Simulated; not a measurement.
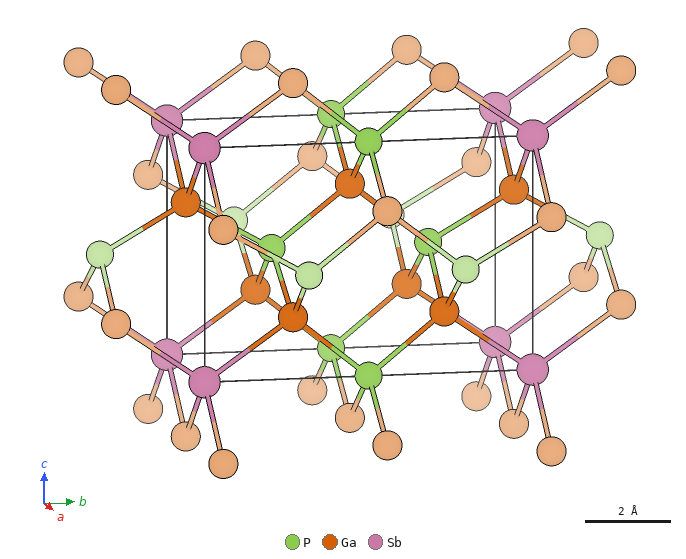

The crystal in a ball-and-stick representation, seen slightly off an axis. One conventional unit cell is framed, with atoms on its boundary repeated. Bonds that leave the box are completed with the atoms at their other ends, in fainter colours.

Ga$_{4}$SbP$_{3}$, space group Pmm2 (No. 25), a = 3.973 Å, b = 7.954 Å, c = 5.610 Å, α = 90.00°, β = 90.00°, γ = 90.00°. Provenance: a structure type filled with these elements by a generator (whether the compound takes this form wasn't checked). Earlier steps of the study, as a rule a relaxation of our own, may have changed the cell and positions, so they can lie some per cent off the listed ones. The program was used for an electronic-structure calculation on it.

This one geometry was computed with an electronic-structure code (DFT, plane waves, PAW) at five levels of theory: PBE with spin-orbit coupling, r2SCAN, PBE, PBE0 and HSE06. It was relaxed beforehand with r2SCAN.

> Which level gives the highest pressure at this volume, and what does that say about its equilibrium volume?

Highest: PBE with spin-orbit coupling (2.3 GPa) and PBE (2.3 GPa), which points to the largest equilibrium volume. Lowest, with the smallest volume: r2SCAN (0.0 GPa) and PBE0 (0.3 GPa). Levels within 0.5 GPa of each other can't be told apart.

> How does the band gap change with the level of theory?

PBE with spin-orbit coupling: a gap of 0.50 eV, direct; PBE: a gap of 0.52 eV, indirect; r2SCAN: a gap of 0.85 eV, indirect; HSE06: a gap of 1.22 eV, indirect; PBE0: a gap of 1.87 eV, indirect.

> Collect the results in a table.

| level | cutoff (eV) | k-mesh of the run's cell | gap (eV) | pressure (GPa) |
| --- | --- | --- | --- | --- |
| PBE with spin-orbit coupling | 420 | 6×4×4 | 0.50 | 2.3 |
| r2SCAN | 500 | 6×4×4 | 0.85 | 0.0 |
| PBE | 420 | 6×4×4 | 0.52 | 2.3 |
| PBE0 | 420 | 4×2×4 | 1.87 | 0.3 |
| HSE06 | 420 | 4×2×4 | 1.22 | 0.6 |

Gaps are taken on the k-mesh, the band path or extra points of each run.

Time and hardware: 5 timed runs behind this (inputs of 8 atoms) needed 18 s to 2.4 min of wall time each (median 69 s), on 4 threads of Arm Neoverse V2. For example: r2SCAN single point, 18 s; PBE band structure, 21 s; HSE06 single point, 2.1 min; PBE0 single point, 2.4 min. Launch command: `dft run input.yaml --threads 4 --pin off --max-ram 6451MiB --backend cpu --events-out ev --progress --plain --runs-dir out`. This isn't a like-for-like benchmark. The hosts were shared, so the times are rough. The program was a development build.
